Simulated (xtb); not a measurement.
**Geometry relaxation, with input and output: CH₃FS (part 1 of 2)**

- system: CH₃FS, SMILES FCS
- method: GFN-FF, ALPB solvent ethylacetate (xtb 6.7.1)

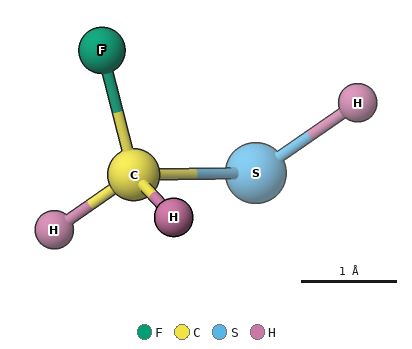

**Figure 1.** The structure as given in the input (ball-and-stick view, seen at a tilt).

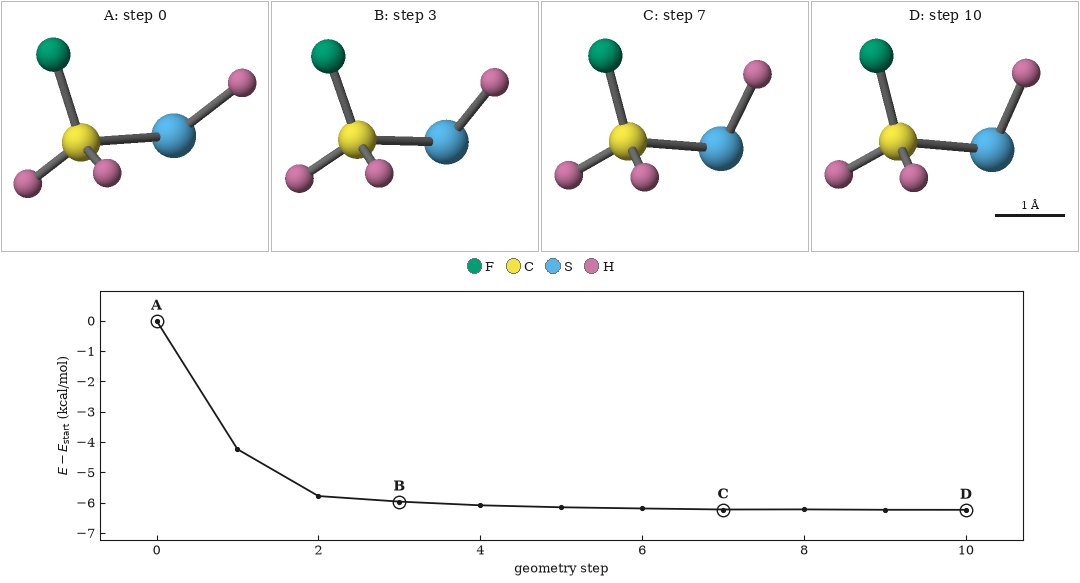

**Figure 2.** Frames of the relaxation (ball-and-stick view, seen at a tilt) above the curves, on which the letters mark them (steps are counted from 0).

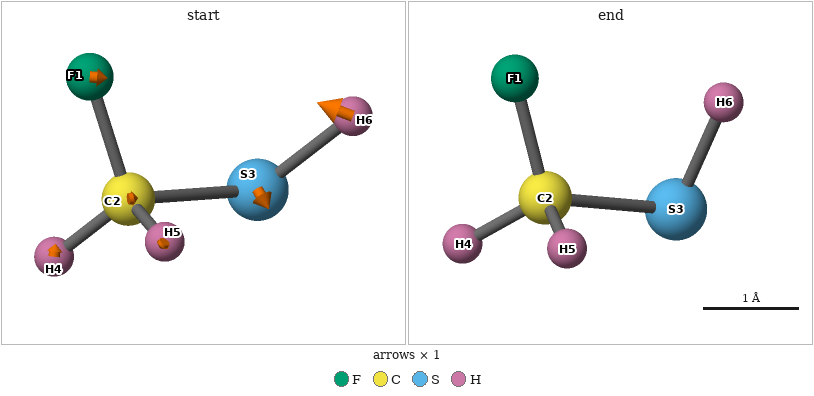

**Figure 3.** Before (left) and after (right) the relaxation, at one scale (ball-and-stick view, seen at a tilt). The orange arrows give the displacements, at true length. The atom that moves furthest after the best rigid fit is H6 (0.41 Å). By element the largest moves are H 0.41 Å, S 0.25 Å, F 0.19 Å, C 0.11 Å. Distances before and after: S3–H6 1.413 → 1.349 Å, C2–S3 1.824 → 1.773 Å, F1–C2 1.378 → 1.332 Å, C2–H5 1.115 → 1.095 Å. Among the angles that change: C2–S3–H6 105.4° → 88.7°, H4–C2–H5 113.3° → 107.6°, F1–C2–S3 107.7° → 113.2°. After 10 geometry steps the energy has fallen by 6.23 kcal/mol. (Atoms are counted from 1 in the order of the input.)

The input that produced these results follows, with the program's output.

## Input file
```python
import subprocess
from rdkit import Chem
from rdkit.Chem import AllChem

m = Chem.AddHs(Chem.MolFromSmiles("FCS"))
AllChem.EmbedMolecule(m, randomSeed=2)
Chem.MolToXYZFile(m, "conf.xyz")
run = subprocess.run(["xtb", "conf.xyz", "--alpb", "ethylacetate", "--pop", "--input", "input.inp", "-o", "--gff", "--parallel", "1"], capture_output=True, text=True)
print(run.stdout)
```

## File input.inp
```
$opt
   maxdispl=0.3
   hessian=lindh-d2
   microcycle=10
$end
```

## File conf.xyz
```
6

F     -0.727793    1.214612   -0.424652
C     -0.548756   -0.082269    0.004632
S      1.154236   -0.577547   -0.423106
H     -1.201301   -0.804245   -0.513028
H     -0.667635   -0.096004    1.113494
H      1.991248    0.345453    0.242661
```

Run as:
```bash
python calc.py
```

## Log
```
* xtb version 6.7.1
   ID    Z sym.   atoms
    1    9 F      1
    2    6 C      2
    3   16 S      3
    4    1 H      4-6

           -------------------------------------------------
          |                Calculation Setup                |
           -------------------------------------------------

          program call               : xtb conf.xyz --alpb ethylacetate --pop --input input.inp -o --gff --parallel 1
          coordinate file            : conf.xyz
          omp threads                :                     1

          ==================== Thresholds ====================
          CN  :   150.00000
          rep :   500.00000
          disp:  2500.00000
          HB1 :   250.00000
          HB2 :   450.00000

          Pauling EN used:
          Z : 1  EN :  2.20
          Z : 6  EN :  2.55
          Z : 9  EN :  3.98
          Z :16  EN :  2.58
          electric field strengths (au): 0.000

           -------------------------------------------------
          |           Force Field Initialization            |
           -------------------------------------------------

          distances ...
          ----------------------------------------
          generating topology and atomic info file ...
          pair mat ...
          computing topology distances matrix with Floyd-Warshall algo ...
          making topology EEQ charges ...
          #fragments for EEQ constrain: 1
          ----------------------------------------
          generating topology and atomic info file ...
          pair mat ...
          computing topology distances matrix with Floyd-Warshall algo ...
          making topology EEQ charges ...
          #fragments for EEQ constrain: 1
          rings ...
          # BATM   6
          # H in HB   3

  atom   neighbors  erfCN metchar sp-hybrid imet pi  qest     coordinates
    1  F       1    1.01   0.00         0    0    0  -0.275   -1.375329    2.295284   -0.802476
    2  C       4    3.48   0.00         3    0    0   0.076   -1.036999   -0.155466    0.008753
    3  S       2    1.94   0.00         3    0    0  -0.048    2.181190   -1.091406   -0.799554
    4  H       1    0.97   0.01         0    0    0   0.076   -2.270130   -1.519803   -0.969482
    5  H       1    0.97   0.01         0    0    0   0.076   -1.261647   -0.181421    2.104199
    6  H       1    0.97   0.01         0    0    0   0.093    3.762913    0.652812    0.458563

          #atoms :   6
          #bonds :   5
          #angl  :   7
          #tors  :   3
          #nmol  :   1
          #optfrag :   1
           -------------------------------------------------
          |                   G F N - F F                   |
          |          A general generic force-field          |
          |                  Version 1.0.3                  |
           -------------------------------------------------
      * Solvation model:               ALPB
        Solvent                        ethylacetate
        Parameter file                 internal GFN-FF/ALPB
        Dielectric constant                6.0200E+00
        Reference state                gsolv [1 M gas/solution]
        Free energy shift                  4.7394E-03 Eh       2.9740E+00 kcal/mol
        Temperature                        2.9815E+02 K
        Density                            8.8300E-01 kg/L
        Solvent mass                       7.2106E+01 g/mol
        Interaction kernel             P16
        Born radius scaling (c1)           1.8472E+00
        Born radii integrator          GBOBC
        Born offset                        0.0000E+00 a0       0.0000E+00 AA
        H-bond correction              true
        Ion screening                  false
        Surface tension                    1.0000E-05 Eh       1.5569E+01 dyn/cm
        Grid points                               230 per atom
          Number of HB bonds (bound hydrogen)     12
          Number of HB bonds (unbound hydrogen)   6
          Number of XB bonds                      0

 E+G (total)                   0 d,  0 h,  0 min,  0.000 sec
 distance/D3 list               ...        0 min,  0.000 sec (  0.626%)
 non bonded repulsion           ...        0 min,  0.000 sec (  6.583%)
 dCN                            ...        0 min,  0.000 sec (  1.707%)
 EEQ energy and q               ...        0 min,  0.000 sec (  5.216%)
 D3                             ...        0 min,  0.000 sec (  4.921%)
 EEQ gradient                   ...        0 min,  0.000 sec ( 10.687%)
 bonds                          ...        0 min,  0.000 sec (  3.653%)
 bend and torsion               ...        0 min,  0.000 sec (  4.172%)
 bonded ATM                     ...        0 min,  0.000 sec (  1.633%)
 HB/XB (incl list setup)        ...        0 min,  0.000 sec ( 15.400%)
 GBSA                           ...        0 min,  0.000 sec ( 49.013%)

         :::::::::::::::::::::::::::::::::::::::::::::::::::::
         ::                     SUMMARY                     ::
         :::::::::::::::::::::::::::::::::::::::::::::::::::::
         :: total energy              -0.676696123675 Eh    ::
         :: total w/o Gsolv           -0.670985734010 Eh    ::
         :: total w/o Gsasa/hb        -0.672960225613 Eh    ::
         :: gradient norm              0.053420424456 Eh/a0 ::
         ::.................................................::
         :: bond energy               -0.674058470366 Eh    ::
         :: angle energy               0.005834649598 Eh    ::
         :: torsion energy             0.000000823807 Eh    ::
         :: repulsion energy           0.023452122452 Eh    ::
         :: electrostat energy        -0.024510385789 Eh    ::
         :: dispersion energy         -0.001648828843 Eh    ::
         :: HB energy                  0.000000000000 Eh    ::
         :: XB energy                  0.000000000000 Eh    ::
         :: bonded atm energy         -0.000055644870 Eh    ::
         :: external energy            0.000000000000 Eh    ::
         :: -> Gsolv                  -0.005710389664 Eh    ::
         ::    -> Gborn               -0.001974491602 Eh    ::
         ::    -> Gsasa               -0.008006331844 Eh    ::
         ::    -> Ghb                 -0.000468965481 Eh    ::
         ::    -> Gshift               0.004739399263 Eh    ::
         :: add. restraining           0.000000000000 Eh    ::
         :: total charge              -0.000000000000 e     ::
         :::::::::::::::::::::::::::::::::::::::::::::::::::::

      -----------------------------------------------------------
     |                   =====================                   |
     |                        A N C O P T                        |
     |                   =====================                   |
     |               Approximate Normal Coordinate               |
     |                Rational Function Optimizer                |
      -----------------------------------------------------------
      -----------------------------------------------------------
     |                   =====================                   |
     |                        A N C O P T                        |
     |                   =====================                   |
     |               Approximate Normal Coordinate               |
     |                Rational Function Optimizer                |
      -----------------------------------------------------------

          ...................................................
          :                      SETUP                      :
          :.................................................:
          :   optimization level            normal          :
          :   max. optcycles                   200          :
          :   ANC micro-cycles                  10          :
          :   degrees of freedom                12          :
          :.................................................:
          :   RF solver                   davidson          :
          :   write xtbopt.log                true          :
          :   linear?                        false          :
          :   energy convergence         0.5000000E-05 Eh   :
          :   grad. convergence          0.1000000E-02 Eh/α :
          :   maxmium RF displ.          0.3000000          :
          :   Hlow (freq-cutoff)         0.1000000E-01      :
          :   Hmax (freq-cutoff)         5.0000000          :
          :   S6 in model hess.         20.0000000          :
          ...................................................

generating ANC from exact Hessian ...
Using Lindh-Hessian
 Shifting diagonal of input Hessian by    8.9035644735485850E-003
 Lowest  eigenvalues of input Hessian
    0.000000    0.000000    0.000000    0.000000    0.000000    0.000000
    0.010000    0.027049    0.063028    0.074621    0.130390    0.140043
    0.150429    0.445426    0.620148    0.974702    1.063328    1.421504
 Highest eigenvalues
    0.150429    0.445426    0.620148    0.974702    1.063328    1.421504

........................................................................
.............................. CYCLE    1 ..............................
........................................................................
     iter. time                 ...        0 min,  0.000 sec
 * total energy  :    -0.6766961 Eh     change        0.0000000E+00 Eh
   gradient norm :     0.0534204 Eh/α   predicted     0.0000000E+00 (   0.00%)
   displ. norm   :     0.3223212 α      lambda       -0.9252695E-02
   maximum displ.:     0.2629965 α      in ANC's #2, #5, #7, ...

........................................................................
.............................. CYCLE    2 ..............................
........................................................................
     iter. time                 ...        0 min,  0.000 sec
 * total energy  :    -0.6834477 Eh     change       -0.6751580E-02 Eh
   gradient norm :     0.0313038 Eh/α   predicted    -0.5106981E-02 ( -24.36%)
   displ. norm   :     0.2675012 α      lambda       -0.4316493E-02
   maximum displ.:     0.2166359 α      in ANC's #2, #8, #1, ...

........................................................................
.............................. CYCLE    3 ..............................
........................................................................
     iter. time                 ...        0 min,  0.000 sec
 * total energy  :    -0.6859068 Eh     change       -0.2459140E-02 Eh
   gradient norm :     0.0101220 Eh/α   predicted    -0.2312686E-02 (  -5.96%)
   displ. norm   :     0.1155512 α      lambda       -0.3982630E-03
   maximum displ.:     0.0956631 α      in ANC's #1, #2, #9, ...
```

Timing: the xtb run behind this (6 atoms in its input) took 0.43 s on one thread of Intel Xeon Platinum 8259CL (Skylake/Cascade Lake). The host was shared with other jobs, which can slow a run.
